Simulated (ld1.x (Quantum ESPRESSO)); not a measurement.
## Run report: Ta, pseudopotential generation

- system: tantalum (Ta, Z = 73), core [Kr] 4d10, reference valence 4f14 5s2 5p6 5d3 6s2 6p0, valence charge 27.
- method: RRKJ potential, PBE, scalar-relativistic, made with ld1.x (Quantum ESPRESSO) 7.5

## Input file
```
 &input
   title='Ta', zed=73., rel=1, dft='PBE', iswitch=3,
   config='[Xe] 4f14 5d3 6s2 6p0',
   nld=4, rlderiv=2.25, eminld=-7.0, emaxld=5.0, deld=0.02
 /
 &inputp
   pseudotype=2, tm=.false., lloc=0,
   nlcc=.true., rcore=0.70,
   file_pseudopw='Ta.UPF', file_wfcaegen='ae.wfc', file_wfcncgen='nc.wfc', file_beta='beta', file_chi='chi'
 /
4
5P  2  1   6.00   0.00  1.30  1.30  0.0
5D  3  2   3.00   0.00  2.05  2.05  0.0
4F  4  3  14.00   0.00  0.85  0.85  0.0
5S  1  0   2.00   0.00  1.00  1.00  0.0
 &test
   configts(1)='4f14 5s2 5p6 5d3 6s2 6p0'
 /
```

Run as:
```bash
ld1.x < Ta.in > Ta.out
```

## Log
```
     Program LD1 v.7.5
     --------------------------- All-electron run ----------------------------

     Ta
     scalar relativistic calculation

     atomic number is 73.00
     dft =PBE   lsd =0 sic =0 latt =0  beta=0.20 tr2=1.0E-14
     Exchange-correlation= PBE
                           (   1   4   3   4   0   0   0)
     mesh =1273 r(mesh) = 100.43799 a.u. xmin = -7.00 dx = 0.01250
     1 Ry =  13.60569312 eV, c = 137.03599908

     n l     nl                  e(Ry)          e(Ha)          e(eV)
     1 0     1S 1( 2.00)     -4951.7605     -2475.8802    -67372.1337
     2 0     2S 1( 2.00)      -850.7551      -425.3776    -11575.1131
     2 1     2P 1( 6.00)      -745.4767      -372.7383    -10142.7271
     3 0     3S 1( 2.00)      -194.8940       -97.4470     -2651.6676
     3 1     3P 1( 6.00)      -163.5864       -81.7932     -2225.7059
     4 0     4S 1( 2.00)       -39.7359       -19.8680      -540.6347
     4 1     4P 1( 6.00)       -29.4680       -14.7340      -400.9329
     3 2     3D 1(10.00)      -127.0809       -63.5405     -1729.0238
     5 0     5S 1( 2.00)        -5.3656        -2.6828       -73.0021
     5 1     5P 1( 6.00)        -2.8957        -1.4479       -39.3986
     4 2     4D 1(10.00)       -16.3309        -8.1655      -222.1936
     4 3     4F 1(14.00)        -1.8157        -0.9079       -24.7045
     5 2     5D 1( 3.00)        -0.2639        -0.1320        -3.5906
     6 0     6S 1( 2.00)        -0.4000        -0.2000        -5.4422
     6 1     6P 1( 0.00)        -0.1023        -0.0511        -1.3912

     final scf error:  1.8E-15 reached in  29 iterations

     Etot =  -31209.127620 Ry,  -15604.563810 Ha, -424621.813034 eV

     Ekin =   34296.311234 Ry,   17148.155617 Ha,  466625.085903 eV
     Encl =  -77083.937461 Ry,  -38541.968731 Ha,-1048780.397810 eV
     Eh   =   12208.679052 Ry,    6104.339526 Ha,  166107.540615 eV
     Exc  =    -630.180445 Ry,    -315.090222 Ha,   -8574.041741 eV

     normalization and overlap integrals

     s(1S/1S) =  1.000000  <r> =   0.0187  <r2> =    0.0005  r(max) =   0.0116
     s(2S/2S) =  1.000000  <r> =   0.0789  <r2> =    0.0074  r(max) =   0.0670
     s(2P/2P) =  1.000000  <r> =   0.0706  <r2> =    0.0061  r(max) =   0.0549
     s(3S/3S) =  1.000000  <r> =   0.2048  <r2> =    0.0479  r(max) =   0.1891
     s(3P/3P) =  1.000000  <r> =   0.2049  <r2> =    0.0487  r(max) =   0.1868
     s(4S/4S) =  1.000000  <r> =   0.4587  <r2> =    0.2376  r(max) =   0.4262
     s(4P/4P) =  1.000000  <r> =   0.4877  <r2> =    0.2706  r(max) =   0.4480
     s(3D/3D) =  1.000000  <r> =   0.1856  <r2> =    0.0404  r(max) =   0.1529
     s(5S/5S) =  1.000000  <r> =   1.1000  <r2> =    1.3609  r(max) =   0.9847
     s(5P/5P) =  1.000000  <r> =   1.2940  <r2> =    1.9028  r(max) =   1.1298
     s(4D/4D) =  1.000000  <r> =   0.5231  <r2> =    0.3173  r(max) =   0.4593
     s(4F/4F) =  1.000000  <r> =   0.6395  <r2> =    0.5210  r(max) =   0.4424
     s(5D/5D) =  1.000000  <r> =   2.2575  <r2> =    6.3202  r(max) =   1.5833
     s(6S/6S) =  1.000000  <r> =   3.2994  <r2> =   12.4368  r(max) =   2.7789
     s(6P/6P) =  1.000000  <r> =   4.9596  <r2> =   28.8401  r(max) =   3.8944

     ------------------------ End of All-electron run ------------------------

     --------------------- Generating NC pseudopotential ---------------------

      Generating local pot.: lloc=0, matching radius rcloc =   1.0000

      Computing core charge for nlcc:

       r > 0.70 : true rho core
       r < 0.70 : rho core = a sin(br)/r    a=  53.10  b=   3.79

      Integrated core pseudo-charge :  14.89

      Wfc   5P  rcut= 1.296  Estimated cut-off energy=      105.04 Ry
     l=   1 Node at 0.26835100
      This function has    1 nodes for 0 < r <    1.296

 %%%%%%%%%%%%%%%%%%%%%%%%%%%%%%%%%%%%%%%%%%%%%%%%%%%%%%%%%%%%%%%%%%%%%%%%%%%%%%
     Error in routine compute_phi (1):
     phi has nodes before r_c
 %%%%%%%%%%%%%%%%%%%%%%%%%%%%%%%%%%%%%%%%%%%%%%%%%%%%%%%%%%%%%%%%%%%%%%%%%%%%%%

     stopping ...
```

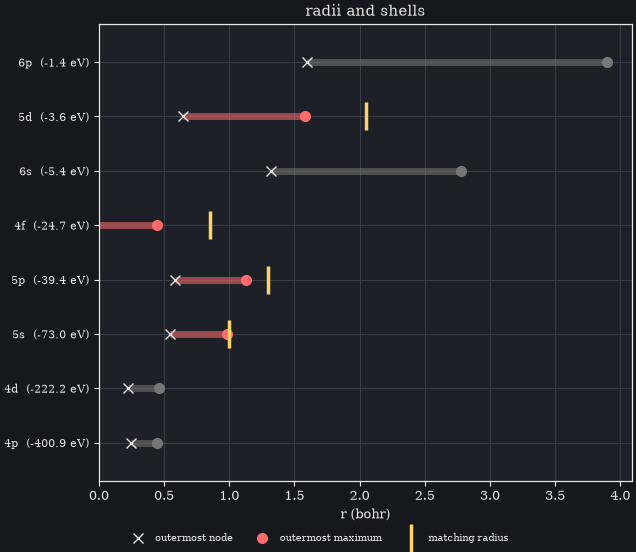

*Outer shells of the all-electron reference atom: each bar runs from the outermost node (or the nucleus) to the outermost maximum of u(r); the tick is the radius chosen for the pseudo-wave. Shells without a tick have no pseudo-wave of their own. Levels, nodes and maxima are from ld1.x, scalar-relativistic.*

- Radii against the shells: 5s: 1.00 bohr, outside the maximum; 5p: 1.30 bohr, outside the maximum; 4f: 0.85 bohr, outside the maximum; 5d: 2.05 bohr, outside the maximum.

## What the run reported

| quantity | value |
| --- | --- |
| outcome | ended with an error |
| hardware | 1 CPU thread, shared host |

## Diagnosis

The generator stopped with the message “compute_phi: phi has nodes before r_c”. In words: the RRKJ expansion in Bessel functions gave a pseudo-wave with a node inside its radius.

Run time: the calculation behind this lasted 0.12 s of wall time on one thread (processor not recorded).
